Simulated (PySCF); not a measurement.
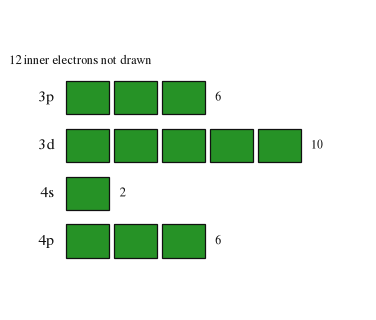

*The outer shells of the nominal configuration: a box for each of the 2l + 1 orbitals, shaded by the share of the shell that is filled, with the electron count at the right.*

**Atomic calculation, with input and output: Rn⁵⁰⁺**

System: Rn⁵⁰⁺, configuration 1s2 2s2 2p6 3s2 3p6 3d10 4s2 4p6, multiplicity 1.
Method: unrestricted PBE0, even-tempered 17s11p8d4f4g, non-relativistic, point nucleus (PySCF).

**Input**
```python
from pyscf import gto, scf, dft, mp, cc
mol = gto.M(atom="Rn 0 0 0", charge=50, spin=0, symmetry="D2h",
            basis=gto.etbs([(0, 17, 6.6, 2.5), (1, 11, 8.6, 2.5), (2, 8, 15, 2.5), (3, 4, 45, 2.7), (4, 4, 67, 2.7)]))
mf = dft.UKS(mol, xc="PBE0")
mf.irrep_nelec = {'Ag': (6, 6), 'B1g': (1, 1), 'B2g': (1, 1), 'B3g': (1, 1), 'B1u': (3, 3), 'B2u': (3, 3), 'B3u': (3, 3)}
mf.kernel()
```

The script is an equivalent of what the driver set up; the driver started from orbitals of its own, so the log can be shorter than this script's would be, and it computed the properties (radii, ⟨L²⟩, response) afterwards. It held the occupations shell by shell, which the script's counts by irreducible representation don't always enforce.

Hardware: 1 CPU thread, shared host.

**The program's output (extracts)**
```
damping factor = 0
level_shift factor = 0
DIIS = <class 'pyscf.scf.diis.CDIIS'>
diis_start_cycle = 1
diis_space = 10
diis_damp = 0
SCF conv_tol = 1e-09
SCF conv_tol_grad = None
number electrons alpha = 18  beta = 18
XC functionals = PBE0
    C. Adamo and V. Barone.,  J. Chem. Phys. 110, 6158 (1999)
    M. Ernzerhof and G. E. Scuseria.,  J. Chem. Phys. 110, 5029 (1999)
cycle= 1 E= -20055.29501653  delta_E= -0.0099  |g|= 0.0141  |ddm|= 0.0625
cycle= 2 E= -20055.2950170316  delta_E= -5.02e-07  |g|= 0.000541  |ddm|= 0.00137
cycle= 3 E= -20055.2950170326  delta_E= -9.79e-10  |g|= 6.8e-05  |ddm|= 1.86e-05
cycle= 4 E= -20055.2950170327  delta_E= -5.46e-11  |g|= 1.9e-06  |ddm|= 3.25e-06
converged SCF energy = -20055.2950170327  <S^2> = 0  2S+1 = 1
```

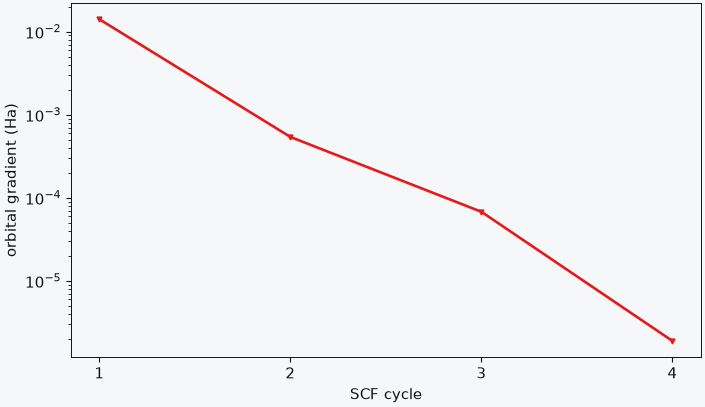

*Convergence: orbital gradient against the SCF cycle.*

The residual falls at every step. It goes from 0.014 to 1.9×10⁻⁶ in 4 steps.

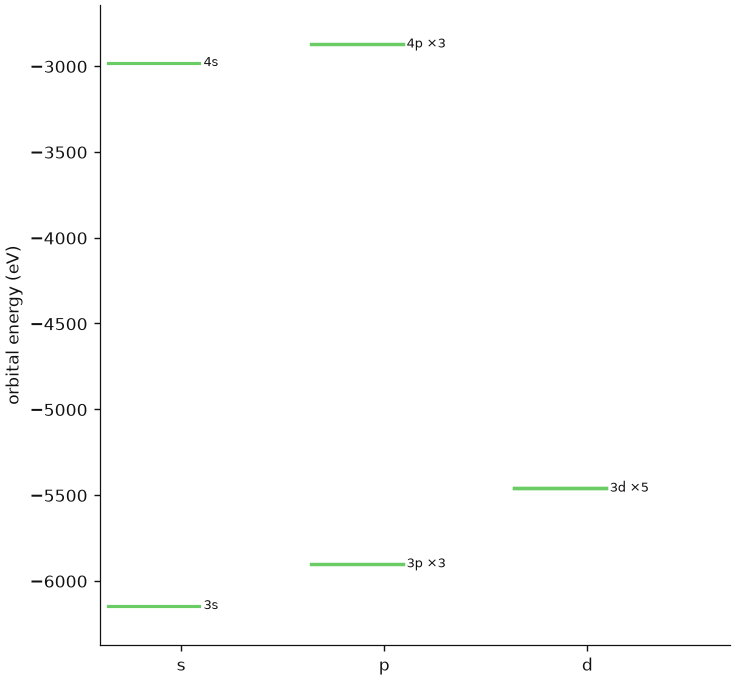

*Orbital energies of the mean field, from the top down to −6145 eV, by angular momentum; ×n counts the orbitals under one label.*

The highest filled orbital is 4p at −2872 eV, the lowest empty one d at −2655 eV.

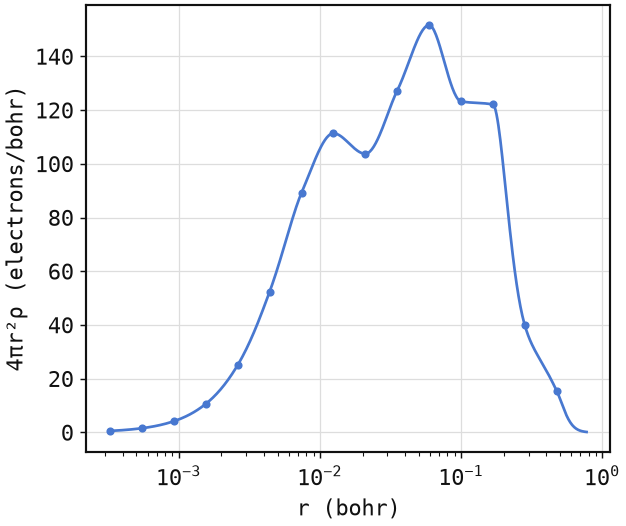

*Spherically averaged radial density 4πr²ρ of the mean field; markers are the stored points, which are sparse, and the line is a monotone interpolation between them.*

The largest stored value is 152 electrons/bohr at r = 0.059 bohr. Root-mean-square radii of the shells: 2s 0.0798, 3d 0.161, 3p 0.185, 3s 0.194, 4p 0.378, 4s 0.384 bohr.

**Summary**

| quantity | value |
| --- | --- |
| outcome | converged |
| total energy | −20055.2950 hartree |
| kinetic energy | 20051.3061 hartree |
| static polarisability | 0.0266 bohr³ |
| C₆ of the like pair | 0.00566 hartree bohr⁶ |
| SCF iterations | 4 |
| CPU time | 22 s (integrals apart) |

**Notes**

Relativity is left out, which matters for an atom this heavy.
